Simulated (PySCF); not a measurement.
# CH5F3InN: geometry relaxation

- system: CH5F3InN (In(NH2Me)F3)
- method: PBE0-D3(BJ)/def2-SVP geometry optimisation, gas phase (PySCF 2.14.0)

It belongs to a series of runs on one base structure; here: donor: NH3 to NH2Me.

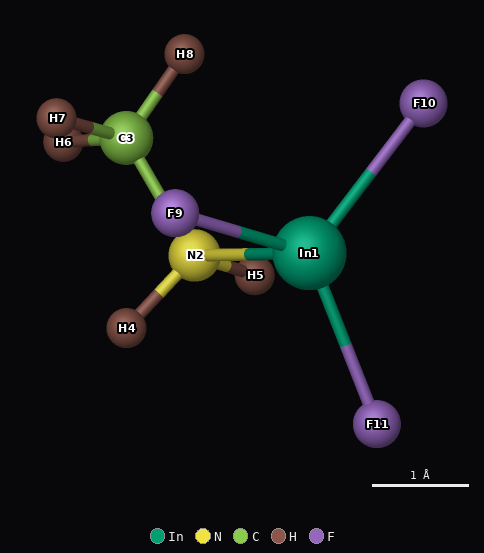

Figure 1. The input geometry (ball-and-stick view, seen at an oblique angle; atoms are numbered from 1 in the order of the input). Sticks mark near contacts. Bond lengths as drawn: C–H 1.07 to 1.17 Å, C–N 1.44 Å, F–In 1.89 to 2.05 Å, H–N 1.00 to 1.05 Å and In–N 2.24 Å.

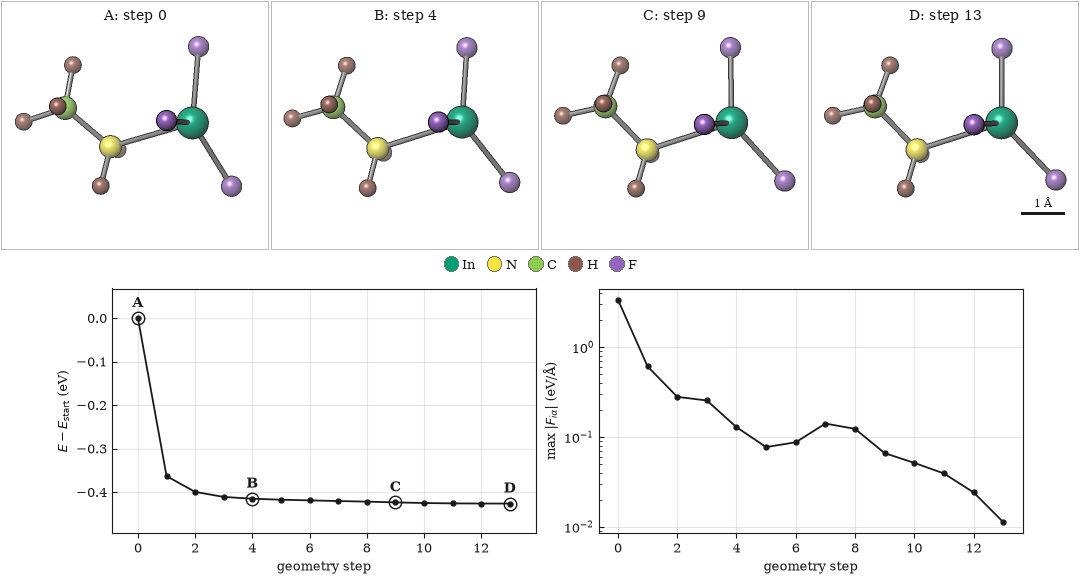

Figure 2. Frames of the relaxation (ball-and-stick view, seen at a tilt) above the curves, on which the letters mark them (steps are counted from 0).

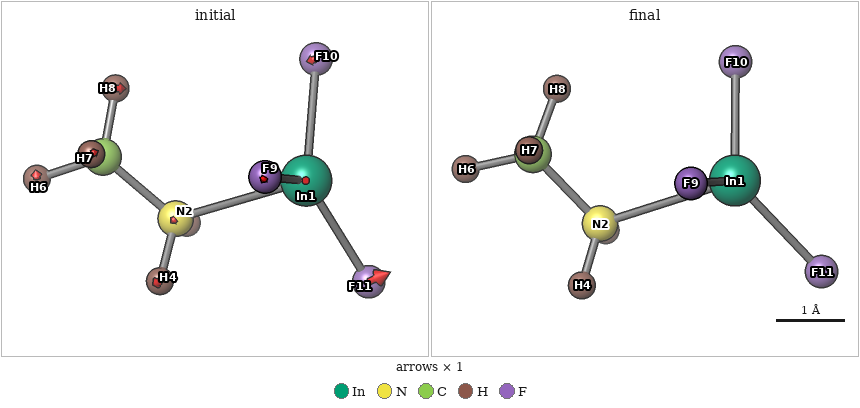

Figure 3. Before (left) and after (right) the relaxation, at one scale (ball-and-stick view, seen at a tilt). The red arrows give the displacements, at true length. The energy falls by 0.426 eV in 13 geometry steps. Largest force component: 3.4 eV/Å at the start, 0.011 eV/Å at the end. The atom that moves furthest after the best rigid fit is F11 (0.40 Å). By element the largest moves are F 0.40 Å, H 0.20 Å, N 0.11 Å, In 0.09 Å, C 0.07 Å. Distances before and after: In1–F10 2.051 → 1.963 Å, In1–F9 1.890 → 1.962 Å, C3–H7 1.168 → 1.098 Å, In1–N2 2.235 → 2.278 Å. Among the angles that change: N2–In1–F11 91.6° → 105.2°, H4–N2–H5 113.6° → 106.6°, In1–N2–H4 103.2° → 110.0°. (Atoms are counted from 1 in the order of the input.)

The input that produced these results follows, with the program's output.

The input:
```
{"job": {"xc": "PBE0", "basis": "def2-SVP", "d3": "d3bj", "grid": 1, "maxiter": 30, "shake": 0.03, "kind": "geom"}, "charge": 0, "multiplicity": 1}
In    -0.167270    -0.444290    -1.687010
N     -0.276380    -0.443320     0.545710
C      0.366600     0.692550     1.154630
H      0.267730    -1.306180     0.814300
H     -1.245710    -0.484370     0.802370
H      0.381940     0.651600     2.265160
H      1.493560     0.705430     0.847190
H      0.001530     1.642430     0.837680
F      1.712760    -0.346370    -1.859210
F     -1.195670     1.317970    -1.895380
F     -1.241040    -2.070960    -1.794540
```

The first line tells a small driver script what to run in PySCF; the rest is the geometry in Å.

Launched with:
```bash
OMP_NUM_THREADS=1 python <driver script> task.json out
```

Log:
```
step   0  E = -584.91510133  max force = 0.066041
step   1  E = -584.92843855  max force = 0.011909
step   2  E = -584.92977369  max force = 0.005458
step   3  E = -584.93020119  max force = 0.004971
step   4  E = -584.93034910  max force = 0.002506
step   5  E = -584.93043502  max force = 0.001505
step   6  E = -584.93049203  max force = 0.001701
step   7  E = -584.93054642  max force = 0.002749
step   8  E = -584.93059709  max force = 0.002402
step   9  E = -584.93066169  max force = 0.001287
step  10  E = -584.93071258  max force = 0.001004
step  11  E = -584.93074601  max force = 0.000764
step  12  E = -584.93075681  max force = 0.000472
step  13  E = -584.93075992  max force = 0.000220
optimisation converged
```

Trajectory as extended XYZ (Å, eV, eV/Å), 14 frames, from step=0 to step=13:
```
11
Properties=species:S:1:pos:R:3:forces:R:3 step=0 energy=-15916.35061
In   -0.1673   -0.4443   -1.6870   -2.5764   1.4965  -0.1007
N    -0.2764   -0.4433    0.5457    1.5733  -0.8705   0.0114
C     0.3666    0.6925    1.1546    3.3959  -0.2058   0.8071
H     0.2677   -1.3062    0.8143   -1.2982   0.8729  -0.1297
H    -1.2457   -0.4844    0.8024   -0.6817  -0.5446   0.3111
H     0.3819    0.6516    2.2652   -0.2435   0.0098  -0.2869
H     1.4936    0.7054    0.8472   -1.8056  -0.1332   0.3523
H     0.0015    1.6424    0.8377   -0.8771   0.8529  -0.5207
F     1.7128   -0.3464   -1.8592    1.7330   0.0146  -0.2574
F    -1.1957    1.3180   -1.8954    0.8062  -1.3188   0.0397
F    -1.2410   -2.0710   -1.7945   -0.0259  -0.1738  -0.2263
11
Properties=species:S:1:pos:R:3:forces:R:3 step=1 energy=-15916.71354
In   -0.1887   -0.4296   -1.7024    0.5237  -0.4881   0.2173
N    -0.2558   -0.4505    0.5949    0.2021   0.0727  -0.2881
C     0.4028    0.7078    1.1928    0.2808   0.3192   0.1039
H     0.2180   -1.3103    0.8635   -0.1386  -0.1737   0.1808
H    -1.2348   -0.5185    0.8736    0.0166  -0.1130   0.0466
H     0.3979    0.6959    2.2949   -0.1623  -0.0196  -0.0292
H     1.4533    0.7378    0.8722   -0.0055  -0.0821  -0.1117
H    -0.0663    1.6309    0.8247   -0.0941  -0.0529   0.0435
F     1.7729   -0.3568   -1.9595   -0.4752  -0.1001   0.0778
F    -1.1158    1.2518   -1.9166   -0.2992   0.6124  -0.1321
F    -1.2855   -2.0440   -1.9070    0.1517   0.0253  -0.1089
11
Properties=species:S:1:pos:R:3:forces:R:3 step=2 energy=-15916.74987
In   -0.1835   -0.4284   -1.6909   -0.1341   0.2807   0.1117
N    -0.2448   -0.4597    0.6047    0.0326   0.0167  -0.2488
C     0.4088    0.7129    1.1922   -0.1173   0.1680   0.0197
H     0.2109   -1.3238    0.8914    0.0086  -0.1101   0.1322
H    -1.2238   -0.5334    0.8865    0.0287  -0.0016   0.0166
H     0.3825    0.7087    2.2925   -0.0433   0.0006   0.0029
H     1.4524    0.7408    0.8631    0.1218  -0.0157  -0.0752
H    -0.0871    1.6193    0.8123    0.0253  -0.0650   0.0486
F     1.7637   -0.3739   -1.9377   -0.1437  -0.0588   0.0378
F    -1.1173    1.2921   -1.9284    0.1270  -0.1948   0.0274
F    -1.2638   -2.0400   -1.9549    0.0944  -0.0199  -0.0728
11
Properties=species:S:1:pos:R:3:forces:R:3 step=3 energy=-15916.76150
In   -0.1826   -0.4225   -1.6753   -0.2556   0.1108   0.0527
N    -0.2406   -0.4668    0.6064    0.0081  -0.0974  -0.0733
C     0.4058    0.7194    1.1830   -0.0579   0.0027  -0.0350
H     0.2080   -1.3317    0.9142    0.0222   0.0481   0.0420
H    -1.2188   -0.5415    0.8907   -0.0004   0.0409   0.0092
H     0.3673    0.7242    2.2826    0.0299   0.0071   0.0053
H     1.4514    0.7452    0.8468   -0.0102   0.0196   0.0161
H    -0.1019    1.6137    0.7949    0.0314  -0.0125  -0.0003
F     1.7549   -0.3795   -1.9007    0.1715  -0.0299  -0.0053
F    -1.1107    1.2916   -1.9092    0.0306  -0.0212   0.0177
F    -1.2349   -2.0375   -2.0026    0.0304  -0.0680  -0.0292
11
Properties=species:S:1:pos:R:3:forces:R:3 step=4 energy=-15916.76552
In   -0.1866   -0.4255   -1.6651   -0.1289   0.0136  -0.0235
N    -0.2403   -0.4706    0.6085   -0.0113  -0.0704   0.0319
C     0.4020    0.7259    1.1713   -0.0127  -0.0306  -0.0294
H     0.2101   -1.3287    0.9338    0.0210   0.0559  -0.0026
H    -1.2176   -0.5417    0.8971   -0.0048   0.0327   0.0057
H     0.3660    0.7432    2.2708    0.0286   0.0004   0.0005
H     1.4468    0.7515    0.8316   -0.0150   0.0179   0.0203
H    -0.1087    1.6131    0.7743    0.0054   0.0152  -0.0206
F     1.7583   -0.3891   -1.8745    0.0667  -0.0143   0.0022
F    -1.1159    1.2873   -1.8927    0.0208   0.0009   0.0141
F    -1.2160   -2.0509   -2.0240    0.0301  -0.0213   0.0014
11
Properties=species:S:1:pos:R:3:forces:R:3 step=5 energy=-15916.76786
In   -0.1985   -0.4415   -1.6539    0.0133  -0.0475  -0.0518
N    -0.2401   -0.4712    0.6165   -0.0312   0.0023   0.0774
C     0.4013    0.7389    1.1516    0.0136  -0.0107  -0.0106
H     0.2175   -1.3172    0.9606    0.0152   0.0117  -0.0253
H    -1.2150   -0.5351    0.9151    0.0049   0.0066   0.0053
H     0.3767    0.7756    2.2510    0.0100   0.0038  -0.0021
H     1.4433    0.7641    0.8046   -0.0019   0.0026  -0.0003
H    -0.1146    1.6168    0.7416   -0.0082   0.0169  -0.0171
F     1.7527   -0.4104   -1.8503   -0.0260  -0.0014   0.0054
F    -1.1225    1.2732   -1.8779    0.0026   0.0225   0.0091
F    -1.2028   -2.0789   -2.0280    0.0077  -0.0068   0.0102
11
Properties=species:S:1:pos:R:3:forces:R:3 step=6 energy=-15916.76941
In   -0.2174   -0.4697   -1.6404    0.0875  -0.0865  -0.0427
N    -0.2390   -0.4676    0.6314   -0.0379   0.0600   0.0722
C     0.4050    0.7590    1.1254    0.0404   0.0087  -0.0018
H     0.2292   -1.3001    0.9924    0.0053  -0.0179  -0.0323
H    -1.2093   -0.5232    0.9459    0.0098  -0.0180   0.0083
H     0.3998    0.8235    2.2238   -0.0081   0.0056  -0.0050
H     1.4415    0.7797    0.7627    0.0013  -0.0067  -0.0137
H    -0.1194    1.6245    0.6993   -0.0126   0.0071  -0.0086
F     1.7375   -0.4417   -1.8299   -0.0707   0.0062   0.0035
F    -1.1302    1.2507   -1.8638   -0.0112   0.0213   0.0056
F    -1.1996   -2.1204   -2.0158   -0.0037   0.0203   0.0145
11
Properties=species:S:1:pos:R:3:forces:R:3 step=7 energy=-15916.77089
In   -0.2510   -0.5216   -1.6157    0.1414  -0.0828  -0.0052
N    -0.2352   -0.4564    0.6586   -0.0315   0.0971   0.0279
C     0.4164    0.7934    1.0802    0.0453   0.0241   0.0099
H     0.2505   -1.2694    1.0388   -0.0031  -0.0406  -0.0233
H    -1.1960   -0.5004    1.0022    0.0126  -0.0343   0.0143
H     0.4451    0.9049    2.1746   -0.0207   0.0074  -0.0055
H     1.4416    0.8024    0.6865    0.0066  -0.0147  -0.0238
H    -0.1241    1.6372    0.6305   -0.0091  -0.0031   0.0022
F     1.7053   -0.4961   -1.8063   -0.0818   0.0108  -0.0028
F    -1.1453    1.2086   -1.8422   -0.0286   0.0090  -0.0019
F    -1.2092   -2.1880   -1.9763   -0.0311   0.0269   0.0082
11
Properties=species:S:1:pos:R:3:forces:R:3 step=8 energy=-15916.77227
In   -0.2854   -0.5740   -1.5893    0.1235  -0.0507   0.0321
N    -0.2285   -0.4400    0.6854   -0.0086   0.0778  -0.0269
C     0.4333    0.8264    1.0370    0.0324   0.0249   0.0133
H     0.2738   -1.2380    1.0754   -0.0079  -0.0358  -0.0030
H    -1.1778   -0.4743    1.0594    0.0090  -0.0309   0.0169
H     0.4951    0.9816    2.1247   -0.0185   0.0061  -0.0045
H     1.4454    0.8192    0.6106    0.0055  -0.0128  -0.0187
H    -0.1231    1.6500    0.5692   -0.0010  -0.0075   0.0076
F     1.6686   -0.5503   -1.7969   -0.0560   0.0077  -0.0066
F    -1.1664    1.1630   -1.8249   -0.0372  -0.0109  -0.0097
F    -1.2370   -2.2493   -1.9198   -0.0412   0.0320  -0.0006
11
Properties=species:S:1:pos:R:3:forces:R:3 step=9 energy=-15916.77403
In   -0.3183   -0.6194   -1.5645    0.0574   0.0084   0.0558
N    -0.2177   -0.4207    0.7071    0.0216   0.0160  -0.0662
C     0.4556    0.8542    1.0020    0.0003   0.0123   0.0113
H     0.2973   -1.2103    1.0985   -0.0068  -0.0105   0.0194
H    -1.1549   -0.4482    1.1104    0.0009  -0.0111   0.0121
H     0.5454    1.0429    2.0823   -0.0046   0.0040  -0.0019
H     1.4549    0.8298    0.5468    0.0061  -0.0041  -0.0058
H    -0.1134    1.6631    0.5237    0.0072  -0.0054   0.0080
F     1.6298   -0.6008   -1.8056   -0.0100   0.0016  -0.0052
F    -1.1979    1.1175   -1.8157   -0.0334  -0.0264  -0.0108
F    -1.2827   -2.2937   -1.8541   -0.0387   0.0152  -0.0167
11
Properties=species:S:1:pos:R:3:forces:R:3 step=10 energy=-15916.77542
In   -0.3318   -0.6309   -1.5565   -0.0102   0.0260   0.0425
N    -0.2090   -0.4129    0.7119    0.0289  -0.0267  -0.0516
C     0.4701    0.8617    0.9950   -0.0170  -0.0045   0.0024
H     0.3076   -1.2036    1.1001    0.0011   0.0113   0.0221
H    -1.1415   -0.4401    1.1264   -0.0041   0.0078   0.0023
H     0.5669    1.0564    2.0736    0.0071   0.0006   0.0002
H     1.4655    0.8311    0.5315    0.0041   0.0040   0.0044
H    -0.1011    1.6693    0.5174    0.0076  -0.0019   0.0030
F     1.6112   -0.6182   -1.8222    0.0225   0.0011  -0.0020
F    -1.2244    1.0985   -1.8161   -0.0195  -0.0238  -0.0041
F    -1.3153   -2.2969   -1.8303   -0.0207   0.0062  -0.0191
11
Properties=species:S:1:pos:R:3:forces:R:3 step=11 energy=-15916.77633
In   -0.3390   -0.6282   -1.5543   -0.0385   0.0156   0.0102
N    -0.2013   -0.4124    0.7108    0.0207  -0.0393  -0.0096
C     0.4801    0.8605    0.9969   -0.0161  -0.0116  -0.0045
H     0.3144   -1.2047    1.0976    0.0061   0.0188   0.0107
H    -1.1322   -0.4401    1.1293   -0.0043   0.0164  -0.0059
H     0.5767    1.0526    2.0759    0.0112  -0.0025   0.0016
H     1.4754    0.8294    0.5331    0.0004   0.0059   0.0071
H    -0.0901    1.6705    0.5225    0.0032   0.0013  -0.0019
F     1.6012   -0.6193   -1.8350    0.0285   0.0045   0.0008
F    -1.2499    1.0915   -1.8137   -0.0058  -0.0092   0.0009
F    -1.3372   -2.2852   -1.8321   -0.0054   0.0000  -0.0094
11
Properties=species:S:1:pos:R:3:forces:R:3 step=12 energy=-15916.77662
In   -0.3462   -0.6261   -1.5522   -0.0235   0.0001  -0.0090
N    -0.1959   -0.4141    0.7110    0.0100  -0.0242   0.0120
C     0.4860    0.8589    0.9958   -0.0030  -0.0049  -0.0045
H     0.3209   -1.2049    1.0991    0.0029   0.0097   0.0012
H    -1.1256   -0.4400    1.1325   -0.0021   0.0101  -0.0061
H     0.5848    1.0509    2.0747    0.0065  -0.0028   0.0007
H     1.4809    0.8281    0.5311   -0.0019   0.0030   0.0028
H    -0.0845    1.6693    0.5225   -0.0006   0.0015  -0.0013
F     1.5940   -0.6164   -1.8386    0.0103   0.0064   0.0026
F    -1.2677    1.0883   -1.8071    0.0001   0.0012   0.0013
F    -1.3486   -2.2795   -1.8378    0.0013  -0.0001   0.0004
11
Properties=species:S:1:pos:R:3:forces:R:3 step=13 energy=-15916.77670
In   -0.3543   -0.6282   -1.5490   -0.0051  -0.0048  -0.0108
N    -0.1921   -0.4146    0.7134    0.0033  -0.0064   0.0113
C     0.4907    0.8594    0.9912    0.0046   0.0006  -0.0016
H     0.3270   -1.2031    1.1027   -0.0011  -0.0001  -0.0015
H    -1.1201   -0.4379    1.1389    0.0001   0.0024  -0.0029
H     0.5949    1.0545    2.0690    0.0016  -0.0017   0.0003
H     1.4836    0.8276    0.5224   -0.0012   0.0001  -0.0022
H    -0.0818    1.6685    0.5179   -0.0021   0.0005   0.0010
F     1.5861   -0.6151   -1.8386   -0.0033   0.0055   0.0025
F    -1.2795    1.0846   -1.8004    0.0008   0.0042   0.0005
F    -1.3564   -2.2813   -1.8365    0.0021  -0.0003   0.0035
```

Key numbers:

| quantity | value |
| --- | --- |
| outcome | converged |
| total energy | −584.930760 hartree |
| dipole moment | 6.25 D |
| point group | C1 |
| hardware | 1 CPU thread, shared host |
| wall time | 1.7 min |
| peak memory | 0.49 GiB |

Hardware: one thread of Arm Neoverse V2. The machine was shared with other jobs.
